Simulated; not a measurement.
Atomic curium (Cm); electrons: [Rn] 5f7 6d1 7s2 (high spin). It is put inside a hard spherical wall of varying radius. Method: scalar-relativistic Kohn-Sham, LDA (Slater exchange, VWN5 correlation), spin-polarised, spherical densities, finite nucleus; computed with the in-house radial solver. Wanted, and plotted below: the pressure on the wall (left axis) and the energy above the free species (right axis).

The pressure grows from 0.00010 GPa at 15 bohr through 31 GPa at 5 bohr to 310000 GPa at 1.5 bohr, and the energy above the free species from 0.000253 eV through 8.14 eV to 2887 eV. The pressure is −dE/dV with V = 4πR³/3.

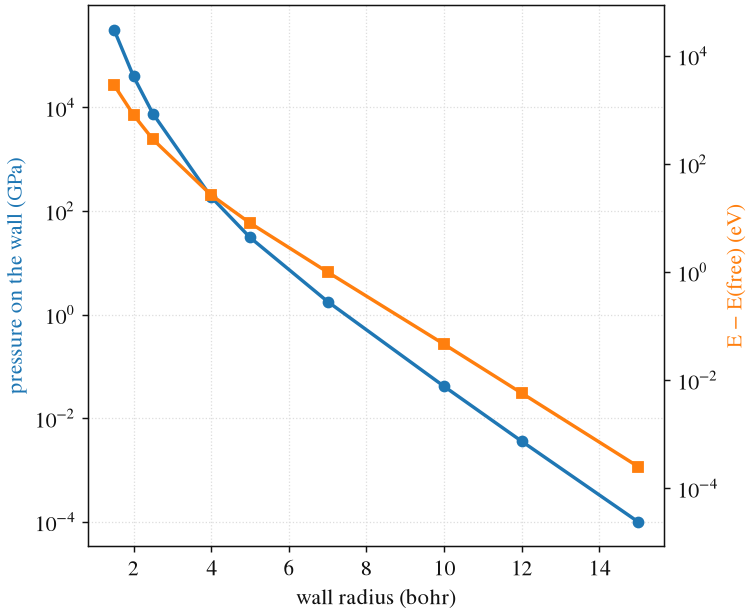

Time and hardware: 10 timed runs behind this took 0.38 to 0.48 s of wall time each (median 0.41 s), on one thread (processor not recorded).
